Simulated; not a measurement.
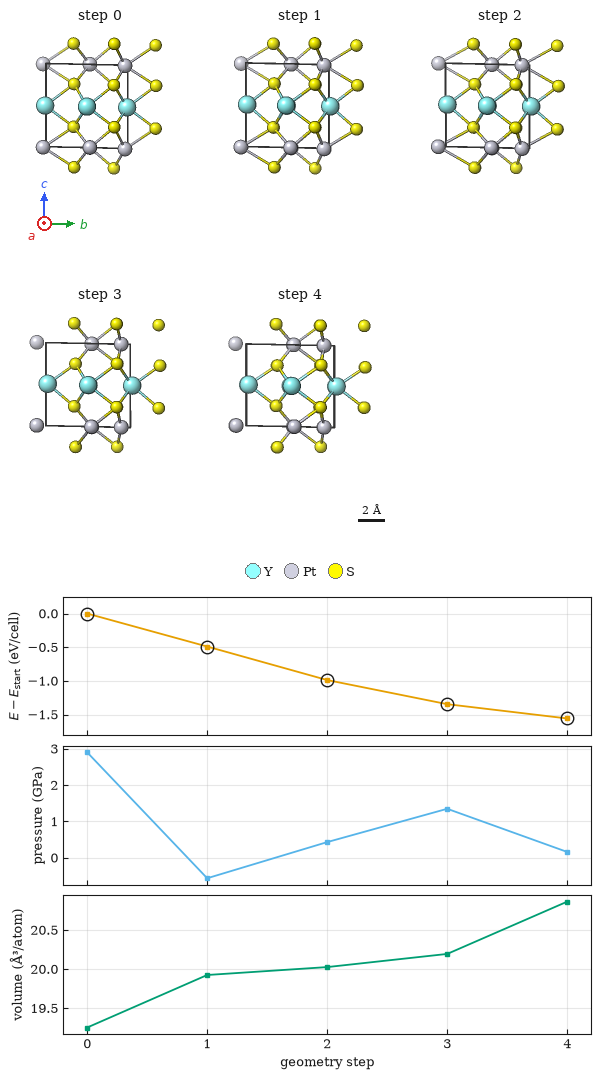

Frames of a relaxation of solid YPtS2 (a generated structure, set up in P1) (coarse preliminary run), marked on the history of the run. A ball-and-stick model of the cell of the calculation, seen along the a axis.

Level of theory: DFT PBE, scalar-relativistic, plane waves, PAW.

Input file:
```yaml
crystal:
  lattice:
    - [3.6911642434, 0.0808492446, -0.0162378239]
    - [0.1400349994, 6.4143400381, -0.0720419263]
    - [-0.028344655, -0.0726052518, 6.509207738]
  atoms:
    - { symbol: "Y", position: [0.49940707, 0.5000454506, 0.4925540812] }
    - { symbol: "Y", position: [0.0091535193, -0.00970862, 0.4940070007] }
    - { symbol: Pt, position: [0.5223593958, 0.5355101348, 0.0020852962] }
    - { symbol: Pt, position: [-0.0290148972, -0.0355666773, -0.0072418089] }
    - { symbol: S, position: [0.0091631402, 0.3374707903, 0.2466442518] }
    - { symbol: S, position: [0.5047589114, 0.8333438825, 0.2530105849] }
    - { symbol: S, position: [0.0217649055, 0.3432726702, 0.7607420713] }
    - { symbol: S, position: [0.462407955, 0.8289657022, 0.7581985228] }
basis:
  ecutwfc: 420
kpoints:
  mp_grid: { grid: [6, 4, 4] }
hamiltonian:
  xc: pbe
scf:
  occupations: { method: gaussian, width: 0.2 }
  lower_state_search: "off"
output:
  forces: true
  stress: true
  eigenvalues: true
relax:
  adjacent_minimum: "off"
  f_tol: 0.025
  max_steps: 60
  cell: { stress_tol: 0.25 }
```

Command:
```bash
dft run input.yaml --threads 1 --pin off --max-ram 2560MiB --backend cpu --events-out ev --progress --plain --runs-dir out
```

> Describe the path.

The run was cut off at its time limit before the relaxation converged, so the last structure is only a point on the way. The energy falls by 1.558 eV per cell of the calculation in 4 geometry steps. Largest force component: 1.3 eV/Å at the start, 0.31 eV/Å at the end. Pressure: 2.90 GPa at the start and 0.16 GPa at the end. Pt4 moves most relative to the cell: 0.57 Å along [1 −3 0]. Largest moves by element: Pt 0.57 Å, Y 0.29 Å, S 0.20 Å. Cell: a 3.692 → 3.796 Å (+2.8 %), b 6.416 → 6.892 Å (+7.4 %), c 6.510 → 6.395 Å (−1.8 %), γ 87.5° → 86.2°. Volume +8.4 %. Some distances before and after: Pt4–S7 2.904 → 3.652 Å, Pt3–S5 2.845 → 3.472 Å, Pt3–S7 2.732 → 3.356 Å, Pt4–S5 2.886 → 3.493 Å. Among the angles between lasting bonds that change: S6–Pt4–S8 140.6° → 167.2°, S6–Pt4–S8 142.1° → 167.0°, S6–Pt3–S7 136.2° → 157.4°. The space group stays P1 (No. 1). From step 0 to 1: Y2 moves most (0.20 Å), volume +3.5 %, energy −0.490 eV per cell of the calculation. From step 1 to 2: Pt4 moves most (0.20 Å), volume +0.5 %, energy −0.498 eV per cell of the calculation. From step 2 to 3: Pt3 moves most (0.19 Å), volume +0.8 %, energy −0.358 eV per cell of the calculation. From step 3 to 4: Pt3 moves most (0.09 Å), volume +3.3 %, energy −0.212 eV per cell of the calculation.

```csv
step,"E − E(0), meV/atom","largest force component, eV/Å","pressure, GPa","volume, Å³/atom"
0,0.00,1.2937,2.90,19.252
1,-61.26,1.2058,-0.56,19.924
2,-123.49,1.1065,0.43,20.026
3,-168.27,0.5793,1.35,20.194
4,-194.80,0.3093,0.16,20.863
```

Run time: the PBE cell relaxation behind this (8 atoms in its input) was stopped at its time limit after 8.9 min of wall time on one thread of Arm Neoverse N1, with a peak memory of 0.63 GiB. The host was shared, and the program was a development build.
